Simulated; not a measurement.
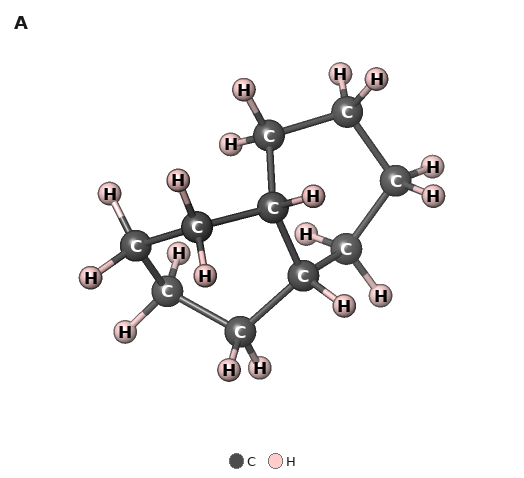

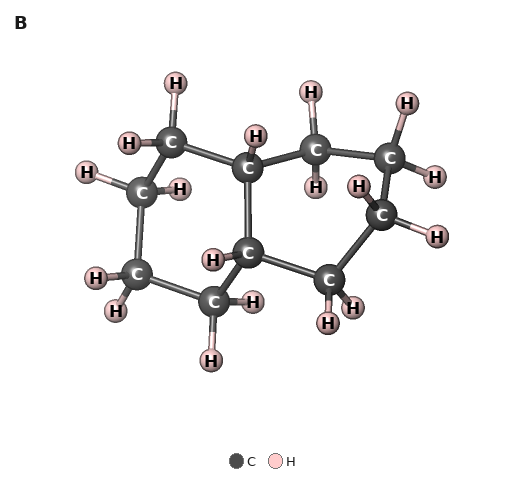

2 stationary structures of one formula. Geometries: PBE0-D4/def2-TZVP. Electronic energies: CCSD(T)/CBS (MP2 limit from def2-TZVPP and def2-QZVPP plus CCSD(T) − MP2), without zero-point energy. No frequency run is at hand to confirm each as a minimum.

Question: Which is lowest in energy, and by how much?

Answer: B is lowest; A lies 0.156 eV above it.
